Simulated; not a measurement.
## Run report: AlBSiH4O, molecular dynamics (part 2 of 3)

AlBSiH4O; RKS B3LYP/def2-SVP. It belongs to a series of runs on one base structure; here: dynamics from the highest image of the converged band.

Geometry of the input (Å):
```
B  0.1625  -0.0374  -1.0986
Al -0.1537  1.0452  0.7643
O  -0.2354  -0.4306  1.7235
Si 0.0104  -1.2830  0.2785
H  0.0954  1.2074  -0.9798
H  -0.2802  2.5323  1.2225
H  0.3423  -0.2749  -2.2607
H  0.0588  -2.7590  0.3502
```

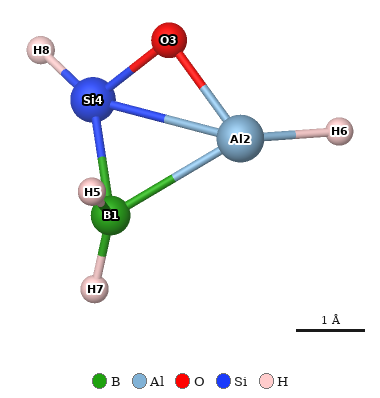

Figure 1. The geometry at step 146 of the log (ball-and-stick view, seen at a tilt; atoms are numbered from 1 in the order of the input).

What the program printed, continued
```
md step    91: t =    45.50 fs  T =   633.6 K  F+E_penalty+E_count = -17257.42931449 eV  E_kin = 0.491428 eV  conserved = -17256.93788633 eV  (30 SCF iters)
md step    92: t =    46.00 fs  T =   640.6 K  F+E_penalty+E_count = -17257.43468780 eV  E_kin = 0.496807 eV  conserved = -17256.93788031 eV  (31 SCF iters)
md step    93: t =    46.50 fs  T =   647.9 K  F+E_penalty+E_count = -17257.44038225 eV  E_kin = 0.502510 eV  conserved = -17256.93787237 eV  (30 SCF iters)
md step    94: t =    47.00 fs  T =   655.9 K  F+E_penalty+E_count = -17257.44651876 eV  E_kin = 0.508652 eV  conserved = -17256.93786658 eV  (30 SCF iters)
md step    95: t =    47.50 fs  T =   664.5 K  F+E_penalty+E_count = -17257.45318853 eV  E_kin = 0.515323 eV  conserved = -17256.93786522 eV  (30 SCF iters)
md step    96: t =    48.00 fs  T =   673.8 K  F+E_penalty+E_count = -17257.46041331 eV  E_kin = 0.522543 eV  conserved = -17256.93786995 eV  (28 SCF iters)
md step    97: t =    48.50 fs  T =   683.7 K  F+E_penalty+E_count = -17257.46812402 eV  E_kin = 0.530243 eV  conserved = -17256.93788060 eV  (30 SCF iters)
md step    98: t =    49.00 fs  T =   694.0 K  F+E_penalty+E_count = -17257.47616265 eV  E_kin = 0.538267 eV  conserved = -17256.93789568 eV  (30 SCF iters)
md step    99: t =    49.50 fs  T =   704.5 K  F+E_penalty+E_count = -17257.48430178 eV  E_kin = 0.546388 eV  conserved = -17256.93791331 eV  (31 SCF iters)
md step   100: t =    50.00 fs  T =   714.8 K  F+E_penalty+E_count = -17257.49227262 eV  E_kin = 0.554341 eV  conserved = -17256.93793169 eV  (30 SCF iters)
md step   101: t =    50.50 fs  T =   724.4 K  F+E_penalty+E_count = -17257.49979291 eV  E_kin = 0.561844 eV  conserved = -17256.93794932 eV  (28 SCF iters)
md step   102: t =    51.00 fs  T =   733.2 K  F+E_penalty+E_count = -17257.50658827 eV  E_kin = 0.568622 eV  conserved = -17256.93796587 eV  (27 SCF iters)
md step   103: t =    51.50 fs  T =   740.7 K  F+E_penalty+E_count = -17257.51240074 eV  E_kin = 0.574419 eV  conserved = -17256.93798127 eV  (27 SCF iters)
md step   104: t =    52.00 fs  T =   746.5 K  F+E_penalty+E_count = -17257.51698891 eV  E_kin = 0.578993 eV  conserved = -17256.93799635 eV  (27 SCF iters)
md step   105: t =    52.50 fs  T =   750.6 K  F+E_penalty+E_count = -17257.52012031 eV  E_kin = 0.582110 eV  conserved = -17256.93801077 eV  (27 SCF iters)
md step   106: t =    53.00 fs  T =   752.4 K  F+E_penalty+E_count = -17257.52156994 eV  E_kin = 0.583545 eV  conserved = -17256.93802448 eV  (27 SCF iters)
md step   107: t =    53.50 fs  T =   751.8 K  F+E_penalty+E_count = -17257.52112532 eV  E_kin = 0.583089 eV  conserved = -17256.93803627 eV  (27 SCF iters)
md step   108: t =    54.00 fs  T =   748.6 K  F+E_penalty+E_count = -17257.51860528 eV  E_kin = 0.580562 eV  conserved = -17256.93804362 eV  (27 SCF iters)
md step   109: t =    54.50 fs  T =   742.5 K  F+E_penalty+E_count = -17257.51389188 eV  E_kin = 0.575846 eV  conserved = -17256.93804562 eV  (27 SCF iters)
md step   110: t =    55.00 fs  T =   733.6 K  F+E_penalty+E_count = -17257.50695783 eV  E_kin = 0.568918 eV  conserved = -17256.93804032 eV  (27 SCF iters)
md step   111: t =    55.50 fs  T =   721.9 K  F+E_penalty+E_count = -17257.49788918 eV  E_kin = 0.559861 eV  conserved = -17256.93802780 eV  (27 SCF iters)
md step   112: t =    56.00 fs  T =   707.7 K  F+E_penalty+E_count = -17257.48688385 eV  E_kin = 0.548874 eV  conserved = -17256.93800963 eV  (27 SCF iters)
md step   113: t =    56.50 fs  T =   691.4 K  F+E_penalty+E_count = -17257.47422569 eV  E_kin = 0.536237 eV  conserved = -17256.93798886 eV  (28 SCF iters)
md step   114: t =    57.00 fs  T =   673.4 K  F+E_penalty+E_count = -17257.46023744 eV  E_kin = 0.522268 eV  conserved = -17256.93796935 eV  (27 SCF iters)
md step   115: t =    57.50 fs  T =   654.1 K  F+E_penalty+E_count = -17257.44522413 eV  E_kin = 0.507270 eV  conserved = -17256.93795401 eV  (28 SCF iters)
md step   116: t =    58.00 fs  T =   633.7 K  F+E_penalty+E_count = -17257.42942504 eV  E_kin = 0.491480 eV  conserved = -17256.93794476 eV  (28 SCF iters)
md step   117: t =    58.50 fs  T =   612.5 K  F+E_penalty+E_count = -17257.41298475 eV  E_kin = 0.475043 eV  conserved = -17256.93794150 eV  (28 SCF iters)
md step   118: t =    59.00 fs  T =   590.6 K  F+E_penalty+E_count = -17257.39595177 eV  E_kin = 0.458009 eV  conserved = -17256.93794270 eV  (27 SCF iters)
md step   119: t =    59.50 fs  T =   567.8 K  F+E_penalty+E_count = -17257.37830110 eV  E_kin = 0.440355 eV  conserved = -17256.93794579 eV  (28 SCF iters)
md step   120: t =    60.00 fs  T =   544.2 K  F+E_penalty+E_count = -17257.35997262 eV  E_kin = 0.422025 eV  conserved = -17256.93794795 eV  (31 SCF iters)
md step   121: t =    60.50 fs  T =   519.6 K  F+E_penalty+E_count = -17257.34091433 eV  E_kin = 0.402968 eV  conserved = -17256.93794671 eV  (30 SCF iters)
md step   122: t =    61.00 fs  T =   494.1 K  F+E_penalty+E_count = -17257.32112188 eV  E_kin = 0.383181 eV  conserved = -17256.93794074 eV  (30 SCF iters)
md step   123: t =    61.50 fs  T =   467.7 K  F+E_penalty+E_count = -17257.30066670 eV  E_kin = 0.362739 eV  conserved = -17256.93792800 eV  (31 SCF iters)
md step   124: t =    62.00 fs  T =   440.7 K  F+E_penalty+E_count = -17257.27971830 eV  E_kin = 0.341810 eV  conserved = -17256.93790847 eV  (31 SCF iters)
md step   125: t =    62.50 fs  T =   413.5 K  F+E_penalty+E_count = -17257.25855199 eV  E_kin = 0.320670 eV  conserved = -17256.93788231 eV  (30 SCF iters)
md step   126: t =    63.00 fs  T =   386.4 K  F+E_penalty+E_count = -17257.23754917 eV  E_kin = 0.299699 eV  conserved = -17256.93785033 eV  (30 SCF iters)
md step   127: t =    63.50 fs  T =   360.2 K  F+E_penalty+E_count = -17257.21718619 eV  E_kin = 0.279372 eV  conserved = -17256.93781400 eV  (30 SCF iters)
md step   128: t =    64.00 fs  T =   335.5 K  F+E_penalty+E_count = -17257.19801016 eV  E_kin = 0.260234 eV  conserved = -17256.93777567 eV  (31 SCF iters)
md step   129: t =    64.50 fs  T =   313.1 K  F+E_penalty+E_count = -17257.18060033 eV  E_kin = 0.242861 eV  conserved = -17256.93773916 eV  (31 SCF iters)
md step   130: t =    65.00 fs  T =   293.7 K  F+E_penalty+E_count = -17257.16551319 eV  E_kin = 0.227805 eV  conserved = -17256.93770828 eV  (31 SCF iters)
md step   131: t =    65.50 fs  T =   277.9 K  F+E_penalty+E_count = -17257.15322006 eV  E_kin = 0.215533 eV  conserved = -17256.93768676 eV  (31 SCF iters)
md step   132: t =    66.00 fs  T =   266.1 K  F+E_penalty+E_count = -17257.14404513 eV  E_kin = 0.206367 eV  conserved = -17256.93767834 eV  (31 SCF iters)
md step   133: t =    66.50 fs  T =   258.4 K  F+E_penalty+E_count = -17257.13811523 eV  E_kin = 0.200431 eV  conserved = -17256.93768461 eV  (31 SCF iters)
md step   134: t =    67.00 fs  T =   254.8 K  F+E_penalty+E_count = -17257.13533758 eV  E_kin = 0.197634 eV  conserved = -17256.93770381 eV  (31 SCF iters)
md step   135: t =    67.50 fs  T =   254.9 K  F+E_penalty+E_count = -17257.13541705 eV  E_kin = 0.197684 eV  conserved = -17256.93773279 eV  (30 SCF iters)
md step   136: t =    68.00 fs  T =   258.1 K  F+E_penalty+E_count = -17257.13790913 eV  E_kin = 0.200143 eV  conserved = -17256.93776613 eV  (28 SCF iters)
md step   137: t =    68.50 fs  T =   263.7 K  F+E_penalty+E_count = -17257.14230522 eV  E_kin = 0.204508 eV  conserved = -17256.93779734 eV  (31 SCF iters)
md step   138: t =    69.00 fs  T =   271.2 K  F+E_penalty+E_count = -17257.14813260 eV  E_kin = 0.210313 eV  conserved = -17256.93781984 eV  (30 SCF iters)
md step   139: t =    69.50 fs  T =   280.1 K  F+E_penalty+E_count = -17257.15505045 eV  E_kin = 0.217220 eV  conserved = -17256.93783015 eV  (31 SCF iters)
md step   140: t =    70.00 fs  T =   290.2 K  F+E_penalty+E_count = -17257.16291418 eV  E_kin = 0.225088 eV  conserved = -17256.93782651 eV  (31 SCF iters)
md step   141: t =    70.50 fs  T =   301.7 K  F+E_penalty+E_count = -17257.17179915 eV  E_kin = 0.233989 eV  conserved = -17256.93781048 eV  (31 SCF iters)
md step   142: t =    71.00 fs  T =   314.8 K  F+E_penalty+E_count = -17257.18197141 eV  E_kin = 0.244184 eV  conserved = -17256.93778721 eV  (30 SCF iters)
md step   143: t =    71.50 fs  T =   330.1 K  F+E_penalty+E_count = -17257.19380837 eV  E_kin = 0.256044 eV  conserved = -17256.93776424 eV  (31 SCF iters)
md step   144: t =    72.00 fs  T =   348.1 K  F+E_penalty+E_count = -17257.20768417 eV  E_kin = 0.269935 eV  conserved = -17256.93774900 eV  (31 SCF iters)
md step   145: t =    72.50 fs  T =   368.9 K  F+E_penalty+E_count = -17257.22384775 eV  E_kin = 0.286099 eV  conserved = -17256.93774880 eV  (30 SCF iters)
md step   146: t =    73.00 fs  T =   392.7 K  F+E_penalty+E_count = -17257.24231617 eV  E_kin = 0.304549 eV  conserved = -17256.93776693 eV  (31 SCF iters)
md step   147: t =    73.50 fs  T =   419.1 K  F+E_penalty+E_count = -17257.26281785 eV  E_kin = 0.325014 eV  conserved = -17256.93780352 eV  (30 SCF iters)
md step   148: t =    74.00 fs  T =   447.3 K  F+E_penalty+E_count = -17257.28479435 eV  E_kin = 0.346940 eV  conserved = -17256.93785434 eV  (30 SCF iters)
md step   149: t =    74.50 fs  T =   476.5 K  F+E_penalty+E_count = -17257.30746532 eV  E_kin = 0.369553 eV  conserved = -17256.93791247 eV  (30 SCF iters)
md step   150: t =    75.00 fs  T =   505.4 K  F+E_penalty+E_count = -17257.32993766 eV  E_kin = 0.391968 eV  conserved = -17256.93796917 eV  (30 SCF iters)
md step   151: t =    75.50 fs  T =   532.9 K  F+E_penalty+E_count = -17257.35133506 eV  E_kin = 0.413319 eV  conserved = -17256.93801644 eV  (30 SCF iters)
md step   152: t =    76.00 fs  T =   558.1 K  F+E_penalty+E_count = -17257.37091871 eV  E_kin = 0.432869 eV  conserved = -17256.93804987 eV  (30 SCF iters)
md step   153: t =    76.50 fs  T =   580.4 K  F+E_penalty+E_count = -17257.38817014 eV  E_kin = 0.450104 eV  conserved = -17256.93806614 eV  (30 SCF iters)
md step   154: t =    77.00 fs  T =   599.3 K  F+E_penalty+E_count = -17257.40283445 eV  E_kin = 0.464768 eV  conserved = -17256.93806595 eV  (30 SCF iters)
md step   155: t =    77.50 fs  T =   614.9 K  F+E_penalty+E_count = -17257.41491247 eV  E_kin = 0.476860 eV  conserved = -17256.93805278 eV  (28 SCF iters)
md step   156: t =    78.00 fs  T =   627.4 K  F+E_penalty+E_count = -17257.42461185 eV  E_kin = 0.486582 eV  conserved = -17256.93803017 eV  (30 SCF iters)
md step   157: t =    78.50 fs  T =   637.3 K  F+E_penalty+E_count = -17257.43227682 eV  E_kin = 0.494273 eV  conserved = -17256.93800429 eV  (30 SCF iters)
md step   158: t =    79.00 fs  T =   645.1 K  F+E_penalty+E_count = -17257.43830036 eV  E_kin = 0.500320 eV  conserved = -17256.93798017 eV  (30 SCF iters)
md step   159: t =    79.50 fs  T =   651.2 K  F+E_penalty+E_count = -17257.44304433 eV  E_kin = 0.505082 eV  conserved = -17256.93796189 eV  (30 SCF iters)
md step   160: t =    80.00 fs  T =   656.1 K  F+E_penalty+E_count = -17257.44677538 eV  E_kin = 0.508823 eV  conserved = -17256.93795215 eV  (30 SCF iters)
md step   161: t =    80.50 fs  T =   659.7 K  F+E_penalty+E_count = -17257.44962495 eV  E_kin = 0.511674 eV  conserved = -17256.93795124 eV  (30 SCF iters)
md step   162: t =    81.00 fs  T =   662.3 K  F+E_penalty+E_count = -17257.45158015 eV  E_kin = 0.513622 eV  conserved = -17256.93795845 eV  (30 SCF iters)
md step   163: t =    81.50 fs  T =   663.4 K  F+E_penalty+E_count = -17257.45249896 eV  E_kin = 0.514528 eV  conserved = -17256.93797135 eV  (30 SCF iters)
md step   164: t =    82.00 fs  T =   663.0 K  F+E_penalty+E_count = -17257.45214841 eV  E_kin = 0.514161 eV  conserved = -17256.93798717 eV  (30 SCF iters)
md step   165: t =    82.50 fs  T =   660.5 K  F+E_penalty+E_count = -17257.45025330 eV  E_kin = 0.512251 eV  conserved = -17256.93800259 eV  (30 SCF iters)
md step   166: t =    83.00 fs  T =   655.7 K  F+E_penalty+E_count = -17257.44654968 eV  E_kin = 0.508535 eV  conserved = -17256.93801459 eV  (29 SCF iters)
md step   167: t =    83.50 fs  T =   648.3 K  F+E_penalty+E_count = -17257.44083381 eV  E_kin = 0.502813 eV  conserved = -17256.93802087 eV  (30 SCF iters)
md step   168: t =    84.00 fs  T =   638.2 K  F+E_penalty+E_count = -17257.43300169 eV  E_kin = 0.494982 eV  conserved = -17256.93801957 eV  (29 SCF iters)
md step   169: t =    84.50 fs  T =   625.4 K  F+E_penalty+E_count = -17257.42307771 eV  E_kin = 0.485069 eV  conserved = -17256.93800912 eV  (30 SCF iters)
md step   170: t =    85.00 fs  T =   610.2 K  F+E_penalty+E_count = -17257.41123394 eV  E_kin = 0.473244 eV  conserved = -17256.93799029 eV  (30 SCF iters)
md step   171: t =    85.50 fs  T =   592.9 K  F+E_penalty+E_count = -17257.39779128 eV  E_kin = 0.459828 eV  conserved = -17256.93796293 eV  (30 SCF iters)
md step   172: t =    86.00 fs  T =   574.1 K  F+E_penalty+E_count = -17257.38321221 eV  E_kin = 0.445283 eV  conserved = -17256.93792877 eV  (30 SCF iters)
md step   173: t =    86.50 fs  T =   554.7 K  F+E_penalty+E_count = -17257.36807201 eV  E_kin = 0.430182 eV  conserved = -17256.93789027 eV  (30 SCF iters)
md step   174: t =    87.00 fs  T =   535.3 K  F+E_penalty+E_count = -17257.35301323 eV  E_kin = 0.415161 eV  conserved = -17256.93785183 eV  (27 SCF iters)
md step   175: t =    87.50 fs  T =   516.9 K  F+E_penalty+E_count = -17257.33867976 eV  E_kin = 0.400862 eV  conserved = -17256.93781755 eV  (30 SCF iters)
md step   176: t =    88.00 fs  T =   500.1 K  F+E_penalty+E_count = -17257.32564573 eV  E_kin = 0.387854 eV  conserved = -17256.93779192 eV  (30 SCF iters)
md step   177: t =    88.50 fs  T =   485.5 K  F+E_penalty+E_count = -17257.31434756 eV  E_kin = 0.376570 eV  conserved = -17256.93777747 eV  (30 SCF iters)
md step   178: t =    89.00 fs  T =   473.5 K  F+E_penalty+E_count = -17257.30504088 eV  E_kin = 0.367266 eV  conserved = -17256.93777502 eV  (30 SCF iters)
md step   179: t =    89.50 fs  T =   464.2 K  F+E_penalty+E_count = -17257.29779012 eV  E_kin = 0.360007 eV  conserved = -17256.93778270 eV  (31 SCF iters)
md step   180: t =    90.00 fs  T =   457.3 K  F+E_penalty+E_count = -17257.29249638 eV  E_kin = 0.354700 eV  conserved = -17256.93779686 eV  (30 SCF iters)
md step   181: t =    90.50 fs  T =   452.8 K  F+E_penalty+E_count = -17257.28895318 eV  E_kin = 0.351140 eV  conserved = -17256.93781281 eV  (30 SCF iters)
md step   182: t =    91.00 fs  T =   450.1 K  F+E_penalty+E_count = -17257.28691575 eV  E_kin = 0.349089 eV  conserved = -17256.93782655 eV  (30 SCF iters)
md step   183: t =    91.50 fs  T =   449.1 K  F+E_penalty+E_count = -17257.28616457 eV  E_kin = 0.348329 eV  conserved = -17256.93783542 eV  (30 SCF iters)
md step   184: t =    92.00 fs  T =   449.6 K  F+E_penalty+E_count = -17257.28655050 eV  E_kin = 0.348712 eV  conserved = -17256.93783802 eV  (31 SCF iters)
md step   185: t =    92.50 fs  T =   451.5 K  F+E_penalty+E_count = -17257.28801685 eV  E_kin = 0.350182 eV  conserved = -17256.93783464 eV  (30 SCF iters)
md step   186: t =    93.00 fs  T =   454.9 K  F+E_penalty+E_count = -17257.29059836 eV  E_kin = 0.352771 eV  conserved = -17256.93782690 eV  (30 SCF iters)
md step   187: t =    93.50 fs  T =   459.8 K  F+E_penalty+E_count = -17257.29440184 eV  E_kin = 0.356586 eV  conserved = -17256.93781567 eV  (30 SCF iters)
md step   188: t =    94.00 fs  T =   466.5 K  F+E_penalty+E_count = -17257.29958118 eV  E_kin = 0.361778 eV  conserved = -17256.93780348 eV  (30 SCF iters)
md step   189: t =    94.50 fs  T =   475.2 K  F+E_penalty+E_count = -17257.30630341 eV  E_kin = 0.368511 eV  conserved = -17256.93779233 eV  (31 SCF iters)
md step   190: t =    95.00 fs  T =   486.0 K  F+E_penalty+E_count = -17257.31471659 eV  E_kin = 0.376932 eV  conserved = -17256.93778426 eV  (30 SCF iters)
md step   191: t =    95.50 fs  T =   499.2 K  F+E_penalty+E_count = -17257.32491795 eV  E_kin = 0.387137 eV  conserved = -17256.93778098 eV  (31 SCF iters)
md step   192: t =    96.00 fs  T =   514.6 K  F+E_penalty+E_count = -17257.33692505 eV  E_kin = 0.399141 eV  conserved = -17256.93778408 eV  (27 SCF iters)
md step   193: t =    96.50 fs  T =   532.3 K  F+E_penalty+E_count = -17257.35065135 eV  E_kin = 0.412857 eV  conserved = -17256.93779467 eV  (30 SCF iters)
md step   194: t =    97.00 fs  T =   552.0 K  F+E_penalty+E_count = -17257.36589015 eV  E_kin = 0.428077 eV  conserved = -17256.93781295 eV  (30 SCF iters)
md step   195: t =    97.50 fs  T =   573.1 K  F+E_penalty+E_count = -17257.38231197 eV  E_kin = 0.444474 eV  conserved = -17256.93783812 eV  (30 SCF iters)
md step   196: t =    98.00 fs  T =   595.2 K  F+E_penalty+E_count = -17257.39947940 eV  E_kin = 0.461611 eV  conserved = -17256.93786805 eV  (30 SCF iters)
md step   197: t =    98.50 fs  T =   617.6 K  F+E_penalty+E_count = -17257.41688164 eV  E_kin = 0.478982 eV  conserved = -17256.93789963 eV  (30 SCF iters)
md step   198: t =    99.00 fs  T =   639.6 K  F+E_penalty+E_count = -17257.43398599 eV  E_kin = 0.496057 eV  conserved = -17256.93792897 eV  (30 SCF iters)
md step   199: t =    99.50 fs  T =   660.6 K  F+E_penalty+E_count = -17257.45029965 eV  E_kin = 0.512347 eV  conserved = -17256.93795230 eV  (30 SCF iters)
these checks for a lower state are left out or cut short: starts, cluster_reference, orbital_swaps, neighbouring_geometries, increment
863 factors; integrals over basis functions are off by at most 5.7e-4 eV
mean field -17257.46542981 eV, -634.2001570152 hartree, gradient 1.5e-5 eV, S^2 0.000000; 0 other end points of the search recorded, 0 dependent functions left out
the calculation of the forces begins
reference -17257.46568488 eV, -634.2001663888 hartree; 22, 22 occupied and 62, 62 virtual orbitals, 863 factors
863 factors; integrals over basis functions are off by at most 5.7e-4 eV
mean field evaluation 1536: about -17257.4523 eV, gradient 4.4e-1 eV
mean field -17257.46542981 eV, -634.2001570152 hartree, gradient 1.5e-5 eV, S^2 0.000000; 1 other end points of the search recorded, 0 dependent functions left out
the calculation of the forces begins
reference -17257.46568488 eV, -634.2001663888 hartree; 22, 22 occupied and 62, 62 virtual orbitals, 863 factors
md step   200: t =   100.00 fs  T =   680.1 K  F+E_penalty+E_count = -17257.46542981 eV  E_kin = 0.527464 eV  conserved = -17256.93796601 eV  (26 SCF iters)
```

The B3LYP/def2-SVP dynamics run behind this (8 atoms in its input) took 6.5 min on 2 threads of Intel Xeon Platinum 8259CL (Skylake/Cascade Lake), with a peak memory of 0.18 GiB. The command was `dft run input.yaml --threads 2 --pin off --max-ram 3072MiB --backend cpu --events-out ev --progress --plain --runs-dir out`. The host was shared, and the program was a development build.
